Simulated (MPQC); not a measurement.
# BSiH5 (BH2(SiH3)) at 5 levels

We compute a comparison of 5 runs (HF/STO-3G, HF/3-21G, HF/def2-SVP, B3LYP/STO-3G, PBE0/def2-SVP) of BSiH5 (BH2(SiH3)). 

Program for the calculation: MPQC 2.3.1.

1 further run of the same task is left out (set aside as unsound or not needed).

### 1 The structure to begin with

The species is BSiH5 (7 atoms), meant as a singlet with charge 0. As SMILES, `[H]B([H])[SiH3]`. Geometry: relaxed at GFN2-xTB.

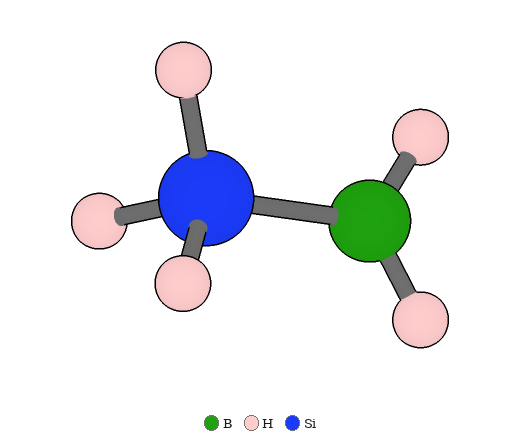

Viewed from a chosen angle; boron green, hydrogen pink, silicon blue.

### 2 Energy and gradient at HF/STO-3G (run 1)

run.in

```
molecule<Molecule>: (
  symmetry = c1
  unit = angstrom
  { atoms geometry } = {
    B  [ 0.595540 1.038560 0.005960 ]
    H  [ 1.765140 1.076930 0.027400 ]
    H  [ 0.039220 2.066980 -0.048000 ]
    Si [ -0.377680 -0.657970 0.018400 ]
    H  [ -1.713750 -0.605710 0.632990 ]
    H  [ 0.300530 -1.764180 0.713070 ]
    H  [ -0.608990 -1.154610 -1.349820 ]
  }
)
basis<GaussianBasisSet>: (
  name = "STO-3G"
  molecule = $:molecule
  basisdir = "."
  puream = yes
)
mpqc: (
  checkpoint = no
  savestate = no
  restart = no
  do_energy = yes
  do_gradient = yes
  optimize = no
  mole<CLHF>: (
    molecule = $:molecule
    basis = $:basis
    total_charge = 0
    memory = 1000000000
    print_evals = yes
    print_npa = yes
    maxiter = 120
    value_accuracy = 1e-08
    guess_wavefunction<CLHF>: (
      molecule = $:molecule
      total_charge = 0
      memory = 1000000000
      value_accuracy = 1e-3
      basis<GaussianBasisSet>: (
        name = "STO-3G"
        molecule = $:molecule
      )
    )
  )
)
```

The basis set STO-3G is read from a file made from the Basis Set Exchange's data (not shown).

Launch:

```
$ mpqc -o run.out run.in
```

Standard output:

```text
MPQC: Massively Parallel Quantum Chemistry
[...]
      CLSCF::init: total charge = 0
[...]
      nbasis = 19
[...]
      iter     1 energy = -312.4582642381 delta = 4.35562e-01
[...]
  LUMO is    13   A =   0.220306
  total scf energy = -312.8467374195
[...]
Value of the MolecularEnergy: -312.8467374195
  Gradient of the MolecularEnergy:
      1   -0.0050378379
      2   -0.0085900453
      3    0.0002108230
      4    0.0065908819
      5    0.0007565771
      6    0.0000401855
      7   -0.0026367949
      8    0.0061446790
      9   -0.0003609303
     10    0.0251875708
     11    0.0437705848
     12    0.0007349413
[...]
      symmetry = c1
[...]
```

Wall time 0.2 s (1 thread of Arm Neoverse V2, shared host).

### 3 Energy and gradient at HF/3-21G (run 2)

input.in

```
% emacs should use -*- KeyVal -*- mode
molecule<Molecule>: (
   symmetry = c1
   unit = angstrom
   { atoms geometry } = {
      B  [ 0.595540     1.038560     0.005960 ]
      H  [ 1.765140     1.076930     0.027400 ]
      H  [ 0.039220     2.066980    -0.048000 ]
      Si [ -0.377680    -0.657970     0.018400 ]
      H  [ -1.713750    -0.605710     0.632990 ]
      H  [ 0.300530    -1.764180     0.713070 ]
      H  [ -0.608990    -1.154610    -1.349820 ]
   }
)
basis<GaussianBasisSet>: (
   name = "3-21G"
   molecule = $:molecule
   basisdir = "."
   puream = yes
)
mpqc: (
   checkpoint = no
   savestate = no
   restart = no
   do_energy = yes
   do_gradient = yes
   optimize = no
   mole<CLHF>: (
      molecule = $:molecule
      basis = $:basis
      total_charge = 0
      memory = 1000000000
      print_evals = yes
      print_npa = yes
      maxiter = 120
      value_accuracy = 1e-08
      guess_wavefunction<CLHF>: (
         molecule = $:molecule
         total_charge = 0
         memory = 1000000000
         value_accuracy = 1e-3
         basis<GaussianBasisSet>: (
            name = "STO-3G"
            molecule = $:molecule
         )
      )
   )
)
```

The basis set 3-21G is read from a file made from the Basis Set Exchange's data (not shown).

Launch:

```
$ mpqc -o input.out input.in
```

Standard output:

```text
MPQC: Massively Parallel Quantum Chemistry
[...]
      CLSCF::init: total charge = 0
[...]
      nbasis = 19
[...]
      iter     1 energy = -312.4582642381 delta = 4.35562e-01
[...]
  LUMO is    13   A =   0.045961
  total scf energy = -314.7797929698
[...]
Value of the MolecularEnergy: -314.7797929698
  Gradient of the MolecularEnergy:
      1   -0.0074772595
      2   -0.0128892667
      3    0.0002207571
      4   -0.0097604504
      5    0.0005108412
      6   -0.0000996032
      7    0.0053789022
      8   -0.0080862567
      9    0.0005643151
     10    0.0126278666
     11    0.0218036478
     12   -0.0025865829
[...]
      symmetry = c1
[...]
```

Run time: 0.68 s. Hardware: 1 thread of Arm Neoverse V2, shared host.

Run 3 isn't shown in full; the table further down has it.

### 4 Energy and forces at B3LYP/STO-3G (run 4)

input.in

```
% emacs should use -*- KeyVal -*- mode
molecule<Molecule>: (
  symmetry = c1
  unit = angstrom
  { atoms geometry } = {
    B  [ 0.595540       1.038560       0.005960 ]
    H  [ 1.765140       1.076930       0.027400 ]
    H  [ 0.039220       2.066980      -0.048000 ]
    Si [ -0.377680      -0.657970       0.018400 ]
    H  [ -1.713750      -0.605710       0.632990 ]
    H  [ 0.300530      -1.764180       0.713070 ]
    H  [ -0.608990      -1.154610      -1.349820 ]
  }
)
basis<GaussianBasisSet>: (
  name = "STO-3G"
  molecule = $:molecule
  basisdir = "."
  puream = yes
)
mpqc: (
  checkpoint = no
  savestate = no
  restart = no
  do_energy = yes
  do_gradient = yes
  optimize = no
  mole<CLKS>: (
    molecule = $:molecule
    basis = $:basis
    total_charge = 0
    memory = 1000000000
    print_evals = yes
    print_npa = yes
    maxiter = 120
    value_accuracy = 1e-08
    functional<StdDenFunctional>: ( name = "B3LYP" )
    integrator<RadialAngularIntegrator>: ( grid = xfine )
    guess_wavefunction<CLHF>: (
      molecule = $:molecule
      total_charge = 0
      memory = 1000000000
      value_accuracy = 1e-3
      basis<GaussianBasisSet>: (
        name = "STO-3G"
        molecule = $:molecule
      )
    )
  )
)
```

The basis set STO-3G is read from a file made from the Basis Set Exchange's data (not shown).

Launch:

```
$ mpqc -o input.out input.in
```

Standard output:

```text
MPQC: Massively Parallel Quantum Chemistry
[...]
      CLSCF::init: total charge = 0
[...]
      nbasis = 19
[...]
      iter     1 energy = -312.4582642381 delta = 4.35562e-01
[...]
  Integrated electron density error = 0.000112697760
  iter     1 energy = -313.6400180671 delta = 4.32733e-01
  Integrated electron density error = -0.000010342115
  iter     2 energy = -313.6451138341 delta = 1.19586e-02
[...]
  Integrated electron density error = -0.000000008277
  iter     8 energy = -313.6455058283 delta = 3.61629e-07
  Integrated electron density error = -0.000000008276
  iter     9 energy = -313.6455058282 delta = 7.00918e-08
  Integrated electron density error = -0.000000008276
  iter    10 energy = -313.6455058282 delta = 1.62021e-08
[...]
  LUMO is    13   A =   0.016977
  total scf energy = -313.6455058282
[...]
  Integrated electron density error = -0.000000008686
  Total Gradient:
[...]
Value of the MolecularEnergy: -313.6455058282
  Gradient of the MolecularEnergy:
      1   -0.0002555023
      2   -0.0002537425
      3    0.0007313028
      4   -0.0021307809
      5    0.0003804990
      6   -0.0001378405
      7    0.0014305761
      8   -0.0015788342
      9    0.0000216567
     10    0.0150569493
     11    0.0259983190
     12   -0.0024281230
[...]
        symmetry = c1
[...]
```

It took 6 s on 1 thread of Arm Neoverse V2, shared host.

### 5 Energy and gradient at PBE0/def2-SVP (run 5)

run.in

```
molecule<Molecule>: (
   symmetry = c1
   unit = angstrom
   { atoms geometry } = {
      B  [ 0.595540       1.038560       0.005960 ]
      H  [ 1.765140       1.076930       0.027400 ]
      H  [ 0.039220       2.066980      -0.048000 ]
      Si [ -0.377680      -0.657970       0.018400 ]
      H  [ -1.713750      -0.605710       0.632990 ]
      H  [ 0.300530      -1.764180       0.713070 ]
      H  [ -0.608990      -1.154610      -1.349820 ]
   }
)
basis<GaussianBasisSet>: (
   name = "def2-SVP"
   molecule = $:molecule
   basisdir = "."
   puream = yes
)
mpqc: (
   checkpoint = no
   savestate = no
   restart = no
   do_energy = yes
   do_gradient = yes
   optimize = no
   mole<CLKS>: (
      molecule = $:molecule
      basis = $:basis
      total_charge = 0
      memory = 1000000000
      print_evals = yes
      print_npa = yes
      maxiter = 120
      value_accuracy = 1e-08
      functional<SumDenFunctional>: (
         a0 = 0.25
         coefs = [ 0.75 1 ]
         funcs: [ <PBEXFunctional>: () <PBECFunctional>: () ]
      )
      integrator<RadialAngularIntegrator>: ( grid = xfine )
      guess_wavefunction<CLHF>: (
         molecule = $:molecule
         total_charge = 0
         memory = 1000000000
         value_accuracy = 1e-3
         basis<GaussianBasisSet>: (
            name = "STO-2G"
            molecule = $:molecule
         )
      )
   )
)
```

The basis set def2-SVP is read from a file made from the Basis Set Exchange's data (not shown).

Launch:

```
$ mpqc run.in > run.out
```

Standard output:

```text
MPQC: Massively Parallel Quantum Chemistry
[...]
      CLSCF::init: total charge = 0
[...]
      nbasis = 19
[...]
      iter     1 energy = -303.7920437053 delta = 4.30437e-01
[...]
  Integrated electron density error = 0.000355782032
  iter     1 energy = -316.8554563435 delta = 1.40968e-01
  Integrated electron density error = 0.000002996355
  iter     2 energy = -317.0052229830 delta = 2.74586e-02
[...]
  Integrated electron density error = -0.000000066669
  iter     9 energy = -317.0066342910 delta = 3.56629e-07
  Integrated electron density error = -0.000000066667
  iter    10 energy = -317.0066342911 delta = 5.46645e-08
  Integrated electron density error = -0.000000066667
  iter    11 energy = -317.0066342911 delta = 2.49820e-08
[...]
  LUMO is    13   A =  -0.094802
  total scf energy = -317.0066342911
[...]
  Integrated electron density error = -0.000000070193
  Total Gradient:
[...]
Value of the MolecularEnergy: -317.0066342911
  Gradient of the MolecularEnergy:
      1    0.0006088703
      2    0.0012148626
      3    0.0007713847
      4   -0.0192229336
      5    0.0001080974
      6   -0.0002848650
      7    0.0097966367
      8   -0.0164590313
      9    0.0009877812
     10    0.0077506705
     11    0.0132229438
     12   -0.0045005730
[...]
        symmetry = c1
[...]
```

Run time: 25 s. Hardware: 1 thread of Arm Neoverse V2, shared host; peak memory 0.19 GiB.

### 6 Overview of the runs

| run | level | integration grid | starting guess | energy (Eh) | HOMO energy (eV) | LUMO energy (eV) | HOMO–LUMO gap (eV) | wall time |
| --- | --- | --- | --- | --- | --- | --- | --- | --- |
| 1 | HF/STO-3G | – | STO-3G | -312.846737 | -10.07 | 5.99 | 16.06 | 0.2 s |
| 2 | HF/3-21G | – | STO-3G | -314.779793 | -11.81 | 1.25 | 13.06 | 0.68 s |
| 3 | HF/def2-SVP | – | STO-3G | -316.365728 | -11.84 | 1.10 | 12.94 | 3.9 s |
| 4 | B3LYP/STO-3G | xfine | STO-3G | -313.645506 | -6.86 | 0.46 | 7.32 | 6 s |
| 5 | PBE0/def2-SVP | xfine | STO-2G | -317.006634 | -8.77 | -2.58 | 6.19 | 25 s |

### 7 Summary of results

| quantity | value |
| --- | --- |
| run 5: total energy | -317.00663 Eh |
| run 5: HOMO energy | -8.77 eV |
| run 5: LUMO energy | -2.58 eV |
| run 5: HOMO–LUMO gap | 6.19 eV |
| run 5: largest force on an atom | 0.989 eV/Å |

What this shows: The HOMO–LUMO gap runs from 6.19 eV (PBE0/def2-SVP) to 16.06 eV (HF/STO-3G). The two ends differ in method and basis. Totals of different functionals can't be ranked against each other. In runs 1, 4 the basis is minimal, so the values are rough. All runs together took 36 s, the longest 25 s.
